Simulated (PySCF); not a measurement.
# C₅H₈O₄: a tour of settings, part 2 of 2

PySCF 2.14.0. Atoms count from 0. The steps go on from the part before.

## (4) Shielding tensors: KT2/pcSseg-1

What the job is given:

```
{"job": {"kind": "nmr", "xc": "KT2", "basis": "pcSseg-1", "pop": false, "scf": {"level_shift": 0.3}, "grid": 4}, "charge": 0, "multiplicity": 1}
C      3.072523     0.879901    -0.095041
O      2.206265    -0.216888     0.181636
C      0.962038    -0.108290    -0.276574
O      0.541324     0.812408    -0.917983
C      0.142538    -1.341079     0.103024
O     -1.238371    -1.068267    -0.019600
C     -1.706049    -0.103206     0.796649
C     -3.141727     0.207644     0.491205
O     -1.034495     0.414114     1.646960
H      3.073296     1.102413    -1.163667
H      2.738940     1.764613     0.449704
H      4.061212     0.576044     0.238238
H      0.358768    -2.156959    -0.589141
H      0.398130    -1.635049     1.126334
H     -3.162444     0.936867    -0.316875
H     -3.621029     0.636865     1.365715
H     -3.657917    -0.689099     0.162785
```

Level: GIAO KT2/pcSseg-1 NMR shielding, non-relativistic, gas phase.

Log:

```text
final grid: 381744 points
cycle   1  E = -503.5171961248  dE =  1.604e+00  |g| = 1.481e+00  |ddm| = 3.560e+00
cycle   2  E = -503.2965755486  dE =  2.206e-01  |g| = 1.962e+00  |ddm| = 2.021e+00
cycle   3  E = -503.8824511732  dE = -5.859e-01  |g| = 5.877e-01  |ddm| = 7.176e-01
cycle   4  E = -503.9424590848  dE = -6.001e-02  |g| = 1.801e-01  |ddm| = 2.988e-01
cycle   5  E = -503.9496287592  dE = -7.170e-03  |g| = 2.425e-02  |ddm| = 1.416e-01
cycle   6  E = -503.9498834610  dE = -2.547e-04  |g| = 1.055e-02  |ddm| = 3.618e-02
cycle   7  E = -503.9499223843  dE = -3.892e-05  |g| = 4.337e-03  |ddm| = 1.450e-02
cycle   8  E = -503.9499273822  dE = -4.998e-06  |g| = 2.498e-03  |ddm| = 5.943e-03
cycle   9  E = -503.9499288490  dE = -1.467e-06  |g| = 6.169e-04  |ddm| = 2.550e-03
cycle  10  E = -503.9499290224  dE = -1.734e-07  |g| = 2.892e-04  |ddm| = 1.038e-03
cycle  11  E = -503.9499290611  dE = -3.870e-08  |g| = 1.452e-04  |ddm| = 4.724e-04
cycle  12  E = -503.9499290707  dE = -9.614e-09  |g| = 7.566e-05  |ddm| = 2.202e-04
cycle  13  E = -503.9499290733  dE = -2.578e-09  |g| = 3.889e-05  |ddm| = 1.085e-04
cycle  14  E = -503.9499290739  dE = -6.660e-10  |g| = 1.879e-05  |ddm| = 5.534e-05
level shift removed, Fock matrix diagonalised once more
converged SCF energy = -503.9499290739

GIAO shielding tensors (ppm)
atom      isotropic    diamagn.    paramagn.     s11        s22        s33       span
  0 C      132.010     244.594    -112.584    100.495    117.081    178.455     77.961
  1 O      147.830     402.077    -254.247    -27.759    231.760    239.489    267.248
  2 C       19.862     258.588    -238.725    -68.022     62.148     65.462    133.484
  3 O      -69.158     408.650    -477.807   -326.803   -203.457    322.787    649.590
  4 C      121.326     251.332    -130.007     92.552    115.161    156.264     63.712
  5 O      123.376     402.898    -279.522    -40.930    198.896    212.161    253.091
  6 C       19.382     253.574    -234.192    -72.287     59.928     70.505    142.792
  7 C      164.195     250.161     -85.966    143.787    155.764    193.034     49.247
  8 O      -91.278     407.785    -499.064   -344.538   -208.886    279.588    624.127
  9 H       27.410      28.886      -1.476     23.770     25.313     33.147      9.377
 10 H       27.718      29.908      -2.190     23.628     25.909     33.616      9.988
 11 H       27.890      27.352       0.539     24.331     26.242     33.097      8.765
 12 H       27.378      30.120      -2.742     23.525     27.557     31.050      7.525
 13 H       26.792      31.963      -5.171     22.779     26.882     30.714      7.936
 14 H       29.119      29.766      -0.647     25.787     27.874     33.697      7.909
 15 H       29.780      26.959       2.822     25.881     28.089     35.371      9.490
 16 H       29.475      28.055       1.421     25.295     29.001     34.130      8.835
```

Run time: 54 s. Hardware: 1 thread of AMD EPYC 9R14, shared host; peak memory 0.75 GiB.

In short: δ C6 166.2, C2 165.7, C4 64.3, C0 53.6, H12 4.54, H9 3.95 ppm (means over like atoms).

## (5) NMR shieldings: B97-2/pcSseg-1

Settings changed since step 4:

```diff
@@ -1,2 +1,2 @@
-{"job": {"kind": "nmr", "xc": "KT2", "basis": "pcSseg-1", "pop": false, "scf": {"level_shift": 0.3}, "grid": 4}, "charge": 0, "multiplicity": 1}
+{"job": {"kind": "nmr", "xc": "B97-2", "basis": "pcSseg-1", "pop": false, "scf": {"diis": false, "max_cycle": 57}}, "charge": 0, "multiplicity": 1}
 C      3.072523     0.879901    -0.095041
```

With the program's defaults for keys left out, this is: GIAO B97-2/pcSseg-1 NMR shielding, non-relativistic, gas phase.

Log:

```text
final grid: 143848 points
cycle   1  E = -495.7536031910  dE =  1.585e+00  |g| = 1.252e+00  |ddm| = 3.631e+00
cycle   2  E = -495.0179052586  dE =  7.357e-01  |g| = 2.332e+00  |ddm| = 2.351e+00
cycle   3  E = -493.8939162989  dE =  1.124e+00  |g| = 3.554e+00  |ddm| = 3.230e+00
cycle   4  E = -482.8171220395  dE =  1.108e+01  |g| = 6.567e+00  |ddm| = 1.636e+01
cycle   5  E = -433.0843450849  dE =  4.973e+01  |g| = 1.461e+01  |ddm| = 2.311e+01
cycle   6  E = -325.5903757612  dE =  1.075e+02  |g| = 2.085e+01  |ddm| = 2.778e+01
cycle   7  E = -252.0255064588  dE =  7.356e+01  |g| = 2.189e+01  |ddm| = 2.955e+01
cycle   8  E = -181.0447278423  dE =  7.098e+01  |g| = 2.667e+01  |ddm| = 2.539e+01
cycle   9  E = 141.0050911581  dE =  3.220e+02  |g| = 2.840e+01  |ddm| = 4.416e+01
cycle  10  E = -49.0306613299  dE = -1.900e+02  |g| = 3.013e+01  |ddm| = 4.753e+01
[... 37 cycles left out ...]
cycle  48  E = -27.9261397348  dE = -6.335e+01  |g| = 2.988e+01  |ddm| = 3.067e+01
cycle  49  E = 35.4229379273  dE =  6.335e+01  |g| = 2.615e+01  |ddm| = 3.067e+01
cycle  50  E = -27.9261397348  dE = -6.335e+01  |g| = 2.988e+01  |ddm| = 3.067e+01
cycle  51  E = 35.4229379274  dE =  6.335e+01  |g| = 2.615e+01  |ddm| = 3.067e+01
cycle  52  E = -27.9261397348  dE = -6.335e+01  |g| = 2.988e+01  |ddm| = 3.067e+01
cycle  53  E = 35.4229379273  dE =  6.335e+01  |g| = 2.615e+01  |ddm| = 3.067e+01
cycle  54  E = -27.9261397348  dE = -6.335e+01  |g| = 2.988e+01  |ddm| = 3.067e+01
cycle  55  E = 35.4229379274  dE =  6.335e+01  |g| = 2.615e+01  |ddm| = 3.067e+01
cycle  56  E = -27.9261397348  dE = -6.335e+01  |g| = 2.988e+01  |ddm| = 3.067e+01
cycle  57  E = 35.4229379273  dE =  6.335e+01  |g| = 2.615e+01  |ddm| = 3.067e+01
SCF not converged, last energy = 35.4229379273
```

Wall time 41 s (1 thread of AMD EPYC 9R14, shared host); peak memory 0.77 GiB.

Why it failed: The SCF swings between two densities 63.35 Eh apart: plain iteration without DIIS overshoots. The remedy is to turn DIIS on. Numbers printed on the way are no properties of the molecule.

## (6) Ultraviolet spectrum: HCTH407/STO-3G

Settings changed since step 5:

```diff
@@ -1,2 +1,2 @@
-{"job": {"kind": "nmr", "xc": "B97-2", "basis": "pcSseg-1", "pop": false, "scf": {"diis": false, "max_cycle": 57}}, "charge": 0, "multiplicity": 1}
+{"job": {"kind": "uv", "xc": "HCTH407", "basis": "STO-3G", "nstates": 12, "ntriplets": 5, "tda": false}, "charge": 0, "multiplicity": 1}
 C      3.072523     0.879901    -0.095041
```

Level: TDDFT HCTH407/STO-3G, vertical, gas phase, core orbitals frozen in the response.

Log:

```text
coarse grid: 14736 points
cycle   1  E = -489.4506217497  dE =  1.845e+00  |g| = 1.050e+00  |ddm| = 5.514e+00
cycle   2  E = -487.7999414405  dE =  1.651e+00  |g| = 2.717e+00  |ddm| = 4.278e+00
cycle   3  E = -489.6175607334  dE = -1.818e+00  |g| = 8.310e-01  |ddm| = 3.512e+00
cycle   4  E = -489.8033596260  dE = -1.858e-01  |g| = 1.779e-01  |ddm| = 1.189e+00
cycle   5  E = -489.8129995727  dE = -9.640e-03  |g| = 3.281e-02  |ddm| = 2.410e-01
cycle   6  E = -489.8133069715  dE = -3.074e-04  |g| = 7.903e-03  |ddm| = 4.767e-02
cycle   7  E = -489.8133123736  dE = -5.402e-06  |g| = 6.661e-03  |ddm| = 1.609e-02
cycle   8  E = -489.8133241656  dE = -1.179e-05  |g| = 2.299e-03  |ddm| = 9.846e-03
cycle   9  E = -489.8133255561  dE = -1.390e-06  |g| = 6.286e-04  |ddm| = 2.800e-03
final grid: 143848 points
cycle  10  E = -489.7678881238  dE = -1.686e-05  |g| = 4.390e-03  |ddm| = 1.732e-02
cycle  11  E = -489.7678803577  dE =  7.766e-06  |g| = 6.895e-03  |ddm| = 1.386e-02
cycle  12  E = -489.7678934345  dE = -1.308e-05  |g| = 1.606e-03  |ddm| = 8.945e-03
cycle  13  E = -489.7678940456  dE = -6.110e-07  |g| = 6.391e-04  |ddm| = 2.531e-03
cycle  14  E = -489.7678941722  dE = -1.267e-07  |g| = 5.696e-05  |ddm| = 8.691e-04
cycle  15  E = -489.7678941726  dE = -3.835e-10  |g| = 4.393e-05  |ddm| = 1.133e-04
cycle  16  E = -489.7678941731  dE = -5.072e-10  |g| = 1.522e-05  |ddm| = 6.959e-05
converged SCF energy = -489.7678941731

Static polarisability (au): isotropic 36.102, principal 27.073 31.967 49.266

Singlet excitations
state   eV       nm        f      main configurations
  1   4.9800    249.0   0.00724   H->L 0.96
  2   5.4574    227.2   0.01565   H-1->L 0.64, H->L+1 0.24, H-1->L+1 0.09
  3   5.5436    223.7   0.00096   H->L+1 0.69, H-1->L 0.30
  4   5.6358    220.0   0.00781   H-1->L+1 0.84
  5   6.3453    195.4   0.00052   H-2->L 0.84
  6   6.6233    187.2   0.00099   H-3->L+1 0.80, H-3->L 0.11
  7   7.7637    159.7   0.00508   H-4->L 0.91
  8   8.0077    154.8   0.03140   H-5->L+1 0.27, H-2->L+1 0.27, H-4->L+1 0.19
  9   8.2029    151.1   0.01434   H-4->L+1 0.62, H-2->L+1 0.17
 10   8.2848    149.7   0.05876   H-3->L 0.39, H-1->L+2 0.19, H-5->L 0.14
 11   8.4150    147.3   0.00687   H-5->L 0.67, H-4->L+1 0.08
 12   8.6042    144.1   0.00151   H-5->L+1 0.41, H->L+2 0.41

Triplet excitations (Tamm-Dancoff, eV): 4.7397 4.8112 4.9678 5.2531 5.5597
```

Run time: 8.5 s. Hardware: 1 thread of AMD EPYC 9R14, shared host; peak memory 0.41 GiB.

This run: HOMO -2.87 eV, LUMO 2.03 eV; lowest singlet 4.98 eV.

## (7) Comparing the runs: NMR shifts

Shifts (ppm) of some atoms, chosen among heavy atoms and hydrogens apart, means over like atoms, with basis size and wall time:

```csv
run,C6,C2,H12,H14,O8,O3,O5,functions,time
PBE0/pcSseg-1,177.3,176.1,4.55,2.21,451.8,431.0,205.0,193,20 s
KT2/pcSseg-1,166.2,165.7,4.54,2.16,423.6,401.5,208.9,193,54 s
```

## (8) Side by side: electronic excitations

Excitations and ground-state properties, with basis size and wall time:

```csv
run,lowest singlet (eV),brightest (eV),f,gap (eV),α (Å³),μ (D),functions,time
PBE0/def2-SVPD,6.00,7.71,0.031,8.19,10.94,1.75,256,34 s
HCTH407/STO-3G,4.98,8.28,0.059,4.90,5.35,1.45,53,8.5 s
```

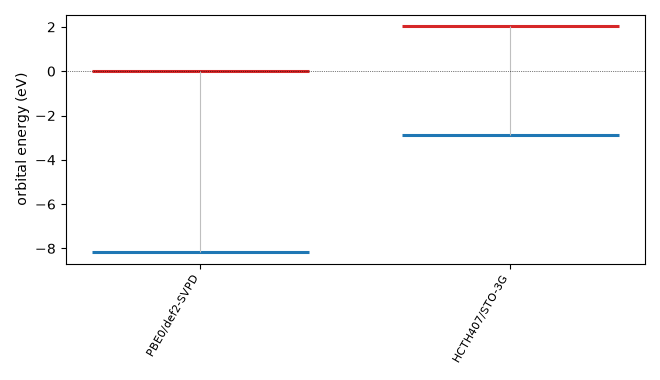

HOMO (blue) and LUMO (red) run by run.

## (9) Summary of results

The summary covers parts 1 to 2.

```
                                                              quantity                                            value
                                13C shifts against TMS (PBE0/pcSseg-1)               177.3, 176.1, 65.9, 54.2, 22.9 ppm
1H shifts against TMS (PBE0/pcSseg-1, means over atoms taken as alike)                             4.55, 3.95, 2.21 ppm
                                17O shifts against H2O (PBE0/pcSseg-1)                   451.8, 431.0, 205.0, 182.6 ppm
                                       lowest singlet (PBE0/def2-SVPD)                      6.00 eV (207 nm), f = 0.001
                              brightest single state of those computed                      state 5, 7.71 eV, f = 0.031
                                                        lowest triplet                                          5.46 eV
                                              range of the shift of O3                               401.5 to 431.0 ppm
                                           range of the lowest singlet                                  4.98 to 6.00 eV
                                         property runs in this session  5, of which 1 failed and 1 gave unsound results
```

Single values in the summary come from the first sound run of each kind (PBE0/pcSseg-1; PBE0/def2-SVPD), which need not be the best level. The most deshielded hydrogen is H12, H13 (mean) (hydrogen on an sp3 CH2 bonded to O, α to a carbonyl), at 4.55 ppm: its carbon carries O, an electronegative neighbour. The lowest singlet, at 6.00 eV, is HOMO→LUMO+1 0.46, HOMO→LUMO 0.34 and is dark; of the 6 states computed, the strongest absorption comes from state 5 at 7.71 eV. The lowest triplet lies 0.54 eV below the lowest singlet (triplets in Tamm-Dancoff, singlets in full TDDFT). In ppm, O3 moves most: its shift spreads over 29.5 ppm, from 401.5 (KT2/pcSseg-1) to 431.0 (PBE0/pcSseg-1). The lowest singlet runs from 4.98 eV (HCTH407/STO-3G) to 6.00 eV (PBE0/def2-SVPD), while the orbital gap spans 4.90 to 8.19 eV. A minimal basis can't describe excited states, so its value is no measure of the functional. The lowest state need not be the same one in every run. The runs solved for a few states only, so the brightest column depends on that window.
